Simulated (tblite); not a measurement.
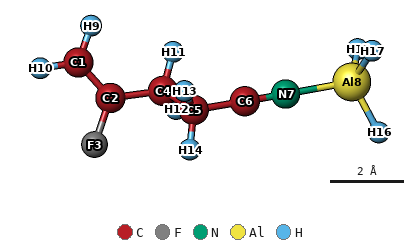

**Figure 1.** The input geometry (ball-and-stick view, seen at a tilt; atoms are numbered from 1 in the order of the input). Sticks mark near contacts. Bond lengths as drawn: Al–H 1.58 to 1.60 Å, Al–N 1.89 Å, C–C 1.32 to 1.54 Å, C–F 1.37 Å, C–H 1.08 to 1.11 Å and C–N 1.17 Å.

Geometry relaxation, with input and output: C5H9AlFN

- system: C5H9AlFN, SMILES C=C(F)CCC#[N+][AlH3-]
- method: GFN2-xTB geometry optimisation, gas phase (tblite 0.8.0)

It belongs to a series of runs on one base structure; here: constitutional isomer.

**What the program printed**
```
step      E/eV     max force
  0    -652.03121    2.869
  1    -652.14515    5.465
  2    -652.29466    2.339
  3    -652.37093    0.897
  4    -652.41714    0.352
  5    -652.44326    0.450
  6    -652.45667    0.368
  7    -652.46561    0.330
  8    -652.47434    0.260
  9    -652.48192    0.217
 10    -652.48726    0.195
 11    -652.49394    0.202
 12    -652.50105    0.202
 13    -652.50880    0.230
 14    -652.51494    0.187
 15    -652.51855    0.111
 16    -652.52037    0.085
 17    -652.52143    0.090
 18    -652.52232    0.078
 19    -652.52329    0.087
 20    -652.52434    0.095
 21    -652.52533    0.079
 22    -652.52612    0.058
 23    -652.52673    0.069
 24    -652.52728    0.060
 25    -652.52784    0.058
 26    -652.52835    0.065
 27    -652.52882    0.049
 28    -652.52927    0.052
 29    -652.52970    0.052
 30    -652.53008    0.050
 31    -652.53041    0.040
 32    -652.53072    0.049
 33    -652.53102    0.045
 34    -652.53124    0.038
 35    -652.53139    0.032
 36    -652.53154    0.038
 37    -652.53176    0.042
 38    -652.53207    0.052
 39    -652.53240    0.049
 40    -652.53270    0.042
 41    -652.53299    0.048
 42    -652.53334    0.061
 43    -652.53381    0.055
 44    -652.53427    0.054
 45    -652.53461    0.048
 46    -652.53484    0.038
 47    -652.53506    0.037
 48    -652.53531    0.034
 49    -652.53554    0.032
 50    -652.53575    0.032
 51    -652.53597    0.045
 52    -652.53620    0.046
 53    -652.53641    0.037
 54    -652.53658    0.028
 55    -652.53675    0.038
 56    -652.53697    0.049
 57    -652.53723    0.053
 58    -652.53750    0.055
 59    -652.53774    0.059
 60    -652.53798    0.062
 61    -652.53827    0.061
 62    -652.53884    0.084
 63    -652.53937    0.089
 64    -652.53996    0.057
 65    -652.54046    0.059
 66    -652.54092    0.057
 67    -652.54133    0.061
 68    -652.54182    0.059
 69    -652.54249    0.099
 70    -652.54339    0.148
 71    -652.54445    0.132
 72    -652.54540    0.179
 73    -652.54630    0.110
 74    -652.54727    0.073
 75    -652.54869    0.066
 76    -652.54982    0.084
 77    -652.55152    0.102
 78    -652.55274    0.075
 79    -652.55374    0.074
 80    -652.55455    0.053
 81    -652.55522    0.094
 82    -652.55581    0.098
 83    -652.55622    0.052
 84    -652.55656    0.042
 85    -652.55678    0.073
 86    -652.55693    0.037
 87    -652.55707    0.060
 88    -652.55717    0.024
 89    -652.55725    0.019
 90    -652.55732    0.035
 91    -652.55743    0.044
 92    -652.55757    0.047
 93    -652.55774    0.047
 94    -652.55791    0.031
 95    -652.55806    0.033
 96    -652.55822    0.034
 97    -652.55838    0.049
 98    -652.55860    0.057
 99    -652.55892    0.050
100    -652.55935    0.051
101    -652.55980    0.051
102    -652.56019    0.048
103    -652.56061    0.052
104    -652.56121    0.063
105    -652.56210    0.074
106    -652.56312    0.063
107    -652.56390    0.065
108    -652.56447    0.095
109    -652.56506    0.074
110    -652.56585    0.061
111    -652.56734    0.081
112    -652.56840    0.070
113    -652.56953    0.079
114    -652.57063    0.079
115    -652.57145    0.108
116    -652.57247    0.099
117    -652.57292    0.078
118    -652.57327    0.034
119    -652.57346    0.033
120    -652.57380    0.033
121    -652.57401    0.029
122    -652.57432    0.048
123    -652.57449    0.023
124    -652.57457    0.017
125    -652.57461    0.014
126    -652.57465    0.013
127    -652.57468    0.013
128    -652.57471    0.012
129    -652.57473    0.014
130    -652.57475    0.014
131    -652.57478    0.015
132    -652.57482    0.016
133    -652.57487    0.020
134    -652.57492    0.019
135    -652.57497    0.025
136    -652.57503    0.033
137    -652.57510    0.035
138    -652.57518    0.033
139    -652.57527    0.039
140    -652.57537    0.036
141    -652.57547    0.024
142    -652.57555    0.020
143    -652.57562    0.019
144    -652.57567    0.020
145    -652.57572    0.023
146    -652.57580    0.026
147    -652.57589    0.024
148    -652.57600    0.021
149    -652.57615    0.036
150    -652.57637    0.053
151    -652.57664    0.055
152    -652.57687    0.048
153    -652.57701    0.036
154    -652.57709    0.022
155    -652.57715    0.015
156    -652.57718    0.016
157    -652.57720    0.008
```

**Trajectory as extended XYZ (Å, eV, eV/Å), 6 of the 158 frames kept, from step=0 to step=157**
```
17
Properties=species:S:1:pos:R:3:forces:R:3 step=0 energy=-652.03121
C    -3.3943    1.0480    0.2980    0.0590   0.4010   0.0800
C    -2.6214    0.0426   -0.0605   -0.8990  -0.0800   0.1700
F    -3.1818   -1.2016   -0.1651    0.6440   0.3820  -0.0950
C    -1.1739    0.1577   -0.3290    1.1340   0.2610   0.2820
C    -0.3399   -0.7217    0.6228    1.2990  -0.0940  -0.0790
C     1.0687   -0.5278    0.2517    0.8960  -0.0480   0.3600
N     2.1946   -0.3744   -0.0159   -2.8020  -0.3450   0.5080
Al    4.0261   -0.1252   -0.4147    2.4290   0.5300  -0.2770
H    -2.9469    2.0269    0.3940   -0.2440  -0.1160   0.0100
H    -4.4478    0.9472    0.4936    0.1010  -0.0520  -0.0430
H    -0.7902    1.1855   -0.1504   -0.6980  -0.3420  -0.3140
H    -0.8987   -0.1306   -1.3407   -0.2660  -0.0190  -0.2800
H    -0.5074   -0.4342    1.6862    0.2110  -0.2290  -0.6330
H    -0.5587   -1.7898    0.4741   -0.0640   0.1860   0.1590
H     4.2308    1.0591   -1.4506   -0.6230  -0.1340  -0.0150
H     4.6143   -1.4933   -0.9528   -0.5670  -0.0890   0.0890
H     4.7196    0.3435    0.9483   -0.6120  -0.2140   0.0780
17
Properties=species:S:1:pos:R:3:forces:R:3 step=31 energy=-652.53041
C    -3.3773    1.0504    0.3292   -0.0180   0.0060  -0.0180
C    -2.5530    0.0886   -0.0332   -0.0160  -0.0160   0.0330
F    -3.0059   -1.1828   -0.1380   -0.0140  -0.0280  -0.0040
C    -1.0977    0.1971   -0.3601   -0.0190   0.0160  -0.0170
C    -0.2651   -0.7014    0.5798   -0.0160   0.0110  -0.0070
C     1.1215   -0.5588    0.2784   -0.0030  -0.0080   0.0010
N     2.2188   -0.4058   -0.0135   -0.0070  -0.0210   0.0220
Al    4.1341   -0.1079   -0.3995    0.0080  -0.0120  -0.0140
H    -3.0393    2.0646    0.4178    0.0070   0.0040   0.0110
H    -4.4143    0.8484    0.5260   -0.0050  -0.0020   0.0070
H    -0.7861    1.2359   -0.2693    0.0260   0.0290   0.0100
H    -0.9405   -0.1251   -1.3923    0.0160  -0.0160  -0.0200
H    -0.4370   -0.4219    1.6239    0.0220   0.0100  -0.0070
H    -0.5526   -1.7502    0.4512   -0.0090   0.0140  -0.0050
H     3.9501    1.0407   -1.4500   -0.0070   0.0120  -0.0200
H     4.4677   -1.5506   -0.9128    0.0200   0.0010  -0.0040
H     4.5698    0.2908    1.0513    0.0160   0.0030   0.0320
17
Properties=species:S:1:pos:R:3:forces:R:3 step=63 energy=-652.53937
C    -3.3920    1.0391    0.3412    0.0000   0.0040   0.0010
C    -2.5501    0.1041   -0.0510    0.0000  -0.0050   0.0210
F    -2.9823   -1.1744   -0.1801   -0.0040   0.0100  -0.0090
C    -1.0954    0.2363   -0.3816   -0.0020   0.0030  -0.0200
C    -0.2647   -0.6472    0.5724    0.0060   0.0040   0.0150
C     1.1288   -0.6148    0.2676    0.0160  -0.0280  -0.0170
N     2.2464   -0.6192    0.0122   -0.0080  -0.0050   0.0050
Al    4.1338   -0.1429   -0.3891    0.0050   0.0730   0.0510
H    -3.0800    2.0589    0.4605    0.0260  -0.0170  -0.0150
H    -4.4224    0.8073    0.5437    0.0110  -0.0050  -0.0080
H    -0.7961    1.2806   -0.3097    0.0210  -0.0060   0.0330
H    -0.9311   -0.1052   -1.4062   -0.0060   0.0030  -0.0400
H    -0.3985   -0.3161    1.6062   -0.0110   0.0120   0.0310
H    -0.6052   -1.6859    0.4936   -0.0070   0.0040   0.0150
H     3.7351    0.9969   -1.4023   -0.0020  -0.0130   0.0010
H     4.6818   -1.4935   -0.9437   -0.0010  -0.0300  -0.0330
H     4.5849    0.2881    1.0555   -0.0440  -0.0040  -0.0320
17
Properties=species:S:1:pos:R:3:forces:R:3 step=94 energy=-652.55791
C    -3.3059    1.0692    0.2992    0.0020  -0.0030  -0.0070
C    -2.4770    0.1245   -0.0955    0.0090   0.0130  -0.0060
F    -2.9424   -1.1269   -0.3277   -0.0170   0.0000   0.0180
C    -1.0038    0.2217   -0.3372    0.0150  -0.0120  -0.0120
C    -0.2473   -0.6729    0.6691   -0.0050  -0.0060  -0.0020
C     1.1216   -0.8062    0.2920   -0.0020   0.0010   0.0090
N     2.2071   -0.9292   -0.0580    0.0030  -0.0030   0.0030
Al    3.9726   -0.0987   -0.4341   -0.0100   0.0190  -0.0230
H    -2.9578    2.0654    0.4911    0.0040   0.0090   0.0020
H    -4.3540    0.8690    0.4257   -0.0170   0.0070   0.0080
H    -0.6763    1.2565   -0.2500   -0.0010  -0.0090  -0.0010
H    -0.7925   -0.1319   -1.3495    0.0010   0.0120  -0.0240
H    -0.3025   -0.2451    1.6741    0.0050  -0.0170   0.0010
H    -0.7016   -1.6698    0.6858    0.0050  -0.0040   0.0040
H     3.4054    1.0121   -1.4013   -0.0100  -0.0170   0.0040
H     4.8126   -1.2603   -1.0483    0.0050   0.0060   0.0050
H     4.2347    0.3350    1.0537    0.0140   0.0040   0.0210
17
Properties=species:S:1:pos:R:3:forces:R:3 step=126 energy=-652.57465
C    -3.0749    1.2775    0.2303    0.0100  -0.0050  -0.0070
C    -2.3858    0.1866   -0.0363    0.0020   0.0000  -0.0020
F    -3.0155   -1.0130   -0.0823   -0.0020  -0.0010  -0.0070
C    -0.9212    0.0680   -0.3215    0.0020  -0.0050  -0.0010
C    -0.2712   -0.9594    0.6308    0.0000   0.0000   0.0040
C     1.1224   -1.0543    0.3480    0.0070   0.0010  -0.0080
N     2.2369   -1.1007    0.0775   -0.0110   0.0020   0.0060
Al    3.7432    0.1060   -0.4222   -0.0020  -0.0100  -0.0060
H    -2.5940    2.2355    0.2705   -0.0020   0.0070   0.0110
H    -4.1357    1.2392    0.3988   -0.0010  -0.0010   0.0060
H    -0.4456    1.0418   -0.2106    0.0040  -0.0070  -0.0010
H    -0.7825   -0.2698   -1.3525   -0.0030  -0.0010   0.0000
H    -0.3980   -0.6460    1.6715   -0.0010   0.0050   0.0010
H    -0.7411   -1.9399    0.5029   -0.0020   0.0020  -0.0040
H     2.8823    0.9963   -1.4053   -0.0020   0.0030  -0.0010
H     4.8259   -0.8291   -1.0411   -0.0040   0.0010   0.0100
H     3.9478    0.6735    1.0305    0.0040   0.0080  -0.0020
17
Properties=species:S:1:pos:R:3:forces:R:3 step=157 energy=-652.57720
C    -2.9987    1.2901    0.2818    0.0020  -0.0020  -0.0050
C    -2.3599    0.1960   -0.0804   -0.0010   0.0000   0.0050
F    -3.0433   -0.9642   -0.2354    0.0040   0.0010   0.0020
C    -0.8984    0.0304   -0.3533   -0.0010   0.0030   0.0000
C    -0.2862   -0.9901    0.6323   -0.0050   0.0030  -0.0010
C     1.1168   -1.0772    0.3992    0.0030  -0.0050   0.0010
N     2.2411   -1.1045    0.1703   -0.0040   0.0010  -0.0020
Al    3.6783    0.1422   -0.4293    0.0000   0.0000  -0.0030
H    -2.4741    2.2168    0.4118    0.0030   0.0020   0.0040
H    -4.0614    1.2881    0.4427   -0.0060  -0.0040  -0.0020
H    -0.3943    0.9916   -0.2595    0.0010   0.0020   0.0010
H    -0.7613   -0.3367   -1.3739    0.0000   0.0010   0.0000
H    -0.4509   -0.6645    1.6640    0.0000   0.0000   0.0020
H    -0.7509   -1.9716    0.4972    0.0030   0.0000  -0.0040
H     2.7757    0.9259   -1.4668    0.0020  -0.0080  -0.0010
H     4.7965   -0.7908   -0.9837   -0.0010   0.0020   0.0010
H     3.8641    0.8306    0.9719   -0.0010   0.0030   0.0030
```

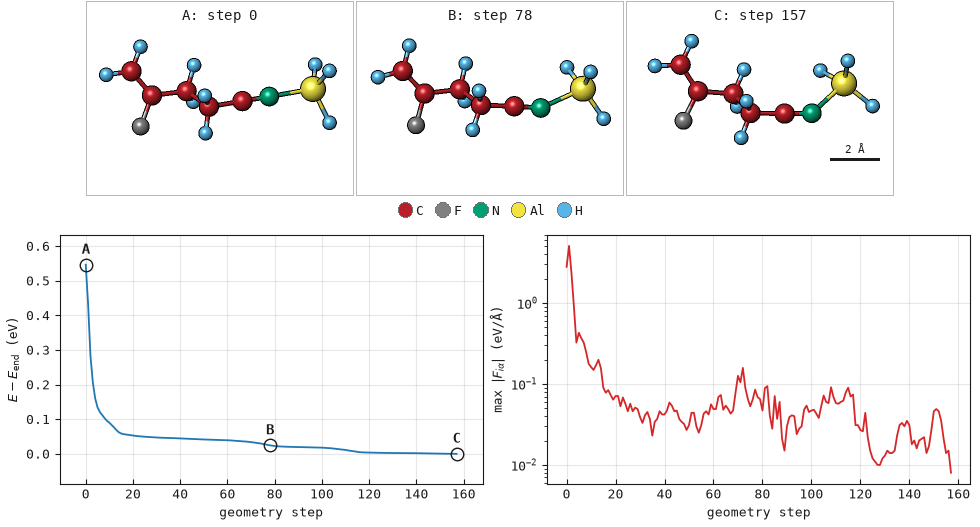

**Figure 2.** Frames of the relaxation (ball-and-stick view, seen at a tilt) above the curves, on which the letters mark them (steps are counted from 0).

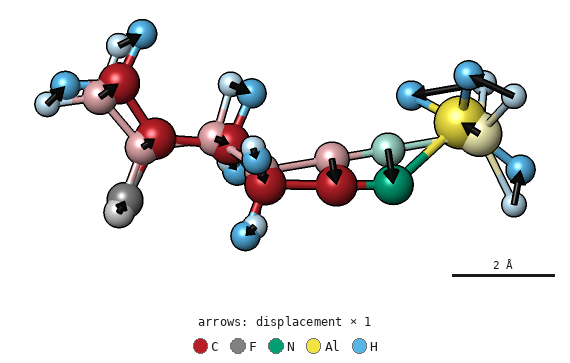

**Figure 3.** Start (faint) and end (solid) with the displacements as black arrows, at true length (ball-and-stick view, seen at a tilt). The two geometries are laid on each other by the best rigid fit. Over 157 geometry steps the energy falls by 0.546 eV. Largest force component: 2.8 eV/Å at the start, 0.008 eV/Å at the end. H15 moves most after the best rigid fit: 1.46 Å. Largest moves by element: H 1.46 Å, N 0.76 Å, C 0.57 Å, Al 0.43 Å, F 0.29 Å. Distances before and after: N7–Al8 1.891 → 1.995 Å, C5–C6 1.470 → 1.425 Å, Al8–H17 1.599 → 1.572 Å, Al8–H16 1.583 → 1.558 Å. Among the angles that change: C6–N7–Al8 178.9° → 138.7°, N7–Al8–H15 111.2° → 95.5°, N7–Al8–H17 106.2° → 95.2°. (Atoms are counted from 1 in the order of the input.)

This output came from the following input.

**Input file**
```
{"job": {"kind": "relax", "xc": "GFN2-xTB", "basis": "xTB"}, "charge": 0, "multiplicity": 1}
C     -3.394300     1.048000     0.298000
C     -2.621400     0.042600    -0.060500
F     -3.181800    -1.201600    -0.165100
C     -1.173900     0.157700    -0.329000
C     -0.339900    -0.721700     0.622800
C      1.068700    -0.527800     0.251700
N      2.194600    -0.374400    -0.015900
Al     4.026100    -0.125200    -0.414700
H     -2.946900     2.026900     0.394000
H     -4.447800     0.947200     0.493600
H     -0.790200     1.185500    -0.150400
H     -0.898700    -0.130600    -1.340700
H     -0.507400    -0.434200     1.686200
H     -0.558700    -1.789800     0.474100
H      4.230800     1.059100    -1.450600
H      4.614300    -1.493300    -0.952800
H      4.719600     0.343500     0.948300
```

The first line tells a small driver script what to run in tblite; the rest is the geometry in Å.

Launched with:
```bash
OMP_NUM_THREADS=1 python <driver script> task.json out
```

**Summary**

```json
{"quantity": "outcome", "value": "converged"}
{"quantity": "total energy", "value": "−652.5772 eV"}
{"quantity": "hardware", "value": "1 CPU thread, shared host"}
{"quantity": "wall time", "value": "2.6 s"}
{"quantity": "peak memory", "value": "0.18 GiB"}
```

Hardware used: one thread of Intel Xeon at 2.5 GHz. The machine was shared with other jobs.
